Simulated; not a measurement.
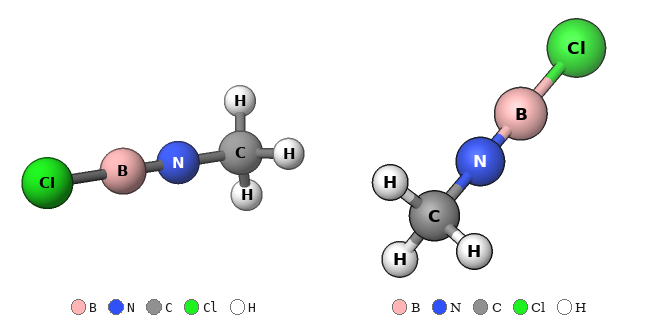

Both panels show the same species.

The computed structure is the end point of a PBE0-D4/def2-TZVP optimisation.

Describe the molecule.

The molecule is CH3BClN. Coordination: 1 B linear; 1 N linear; 1 C tetrahedral.

More results for the same structure follow; atom numbers are the same in all pictures, views and colours differ.

## Electronic properties

Level of theory: RKS PBE0-D4/def2-TZVP.

What does the calculation give?

- dipole moment: 0.72 D
- harmonic zero-point energy: 124.8 kJ/mol
- dispersion correction: −9.5 kJ/mol

## Thermal motion

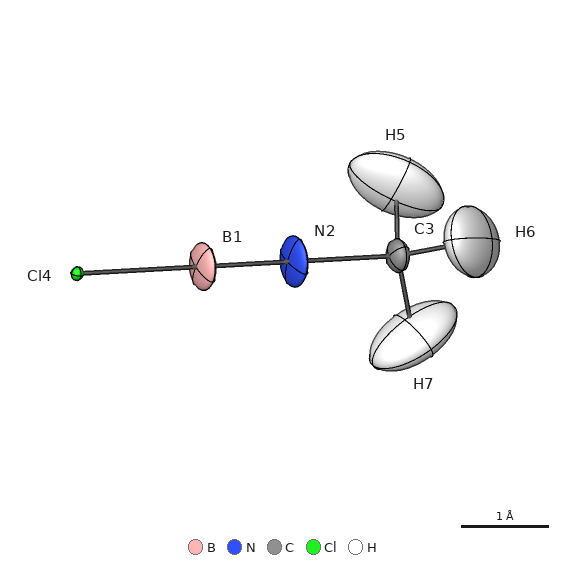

Displacement ellipsoids at the 50 % level, enlarged 2 times, from the internal vibrations of the free molecule (harmonic, no overall translation or rotation; no half-axis is drawn under 0.075 Å). Vibrations computed with RKS PBE0-D4/def2-TZVP. Temperature: 298 K.

List U_eq and the three principal root-mean-square amplitudes for each kind of atom.

```json
{"atom": "B1", "U_eq (Å²)": "0.0056", "rms amplitudes (Å)": "0.030, 0.089, 0.089"}
{"atom": "N2", "U_eq (Å²)": "0.0063", "rms amplitudes (Å)": "0.028, 0.095, 0.095"}
{"atom": "C3", "U_eq (Å²)": "0.0032", "rms amplitudes (Å)": "0.038, 0.063, 0.063"}
{"atom": "Cl4", "U_eq (Å²)": "0.00062", "rms amplitudes (Å)": "0.022, 0.026, 0.026"}
{"atom": "H5, H6, H7", "U_eq (Å²)": "0.0202", "rms amplitudes (Å)": "0.082, 0.134, 0.190"}
```

## Charges

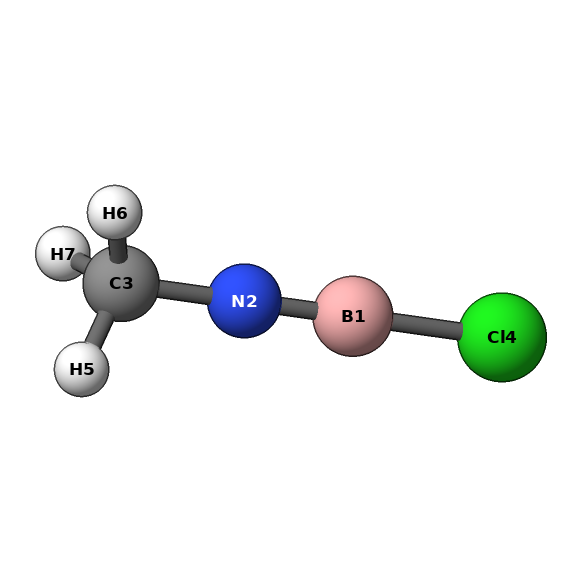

The questions are on Mulliken charges. Properties computed with RKS PBE0-D4/def2-TZVP.

List the Mulliken charges.

```
atom  value (e)
  B1      −0.15
  N2       0.10
  C3      −0.28
 Cl4      −0.09
  H5       0.14
  H6       0.14
  H7       0.14
```

Mulliken values depend strongly on the basis set and can even reverse the polarity of a bond.

Wall-clock times with 7 atoms in the input: PBE0-D4/def2-TZVP relaxation, 12 s; PBE0-D4/def2-TZVP vibrational analysis, 42 s. They ran on 4 threads of Arm Neoverse V1. Launch command: `dft run in.yaml --threads 4 --pin off --events-out ev --progress --plain --max-ram 9574MiB`. Each time covers all that its run computed. The hosts were shared, so the times are rough. The program was a development build.
